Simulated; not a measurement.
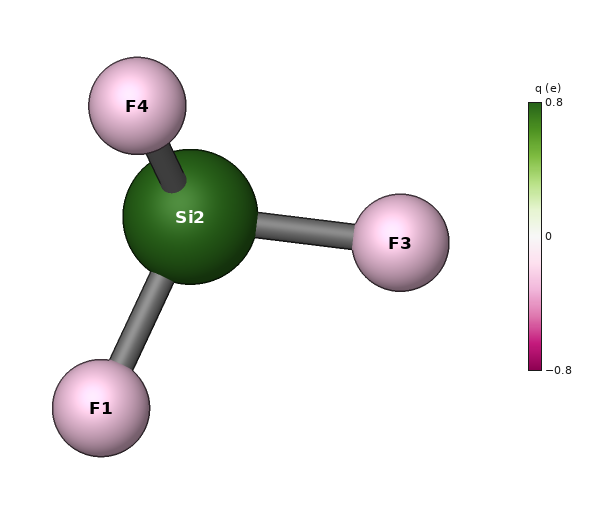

Atoms are coloured by their Mulliken charges. Charge 0, doublet. Computed geometry: PBE0-D4/def2-TZVP optimisation. No frequency run is at hand to confirm it as a minimum. Level of theory: UKS PBE0-D4/def2-TZVP.

Give the Mulliken charges atom by atom.

| atom | value (e) |
| --- | --- |
| F1 | −0.26 |
| Si2 | 0.78 |
| F3 | −0.26 |
| F4 | −0.26 |

Mulliken values depend strongly on the basis set and can even reverse the polarity of a bond.

Timing: the PBE0-D4/def2-TZVP relaxation behind this (4 atoms in its input) needed 4.8 s (wall time) on 4 threads (processor not recorded). The program was a development build.
